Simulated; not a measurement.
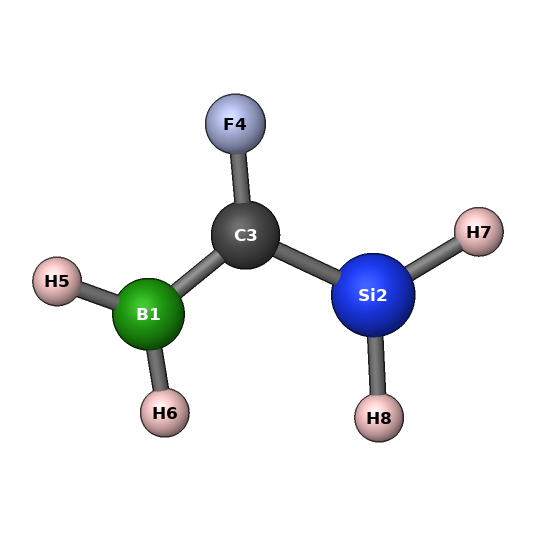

The questions are on Mulliken charges. Computed geometry: PBE-D4/def2-SVP optimisation. No frequency run is at hand to confirm it as a minimum. Level of theory: RKS PBE-D4/def2-SVP.

### Which atom carries the highest charge (most positive or least negative)?

Si2 (0.23 e).

### And the lowest?

F4 (−0.18 e).

Give the Mulliken charges atom by atom.

| atom | value (e) |
| --- | --- |
| B1 | −0.09 |
| Si2 | 0.23 |
| C3 | 0.08 |
| F4 | −0.18 |
| H5 | 0.01 |
| H6 | −0.03 |
| H7 | −0.01 |
| H8 | −0.01 |

Mulliken values depend strongly on the basis set and can even reverse the polarity of a bond.

Time and hardware: the run behind this (8 atoms in its input) took 12 s of wall time on 2 threads of Arm Neoverse V2. The host was shared, and the program was a development build.
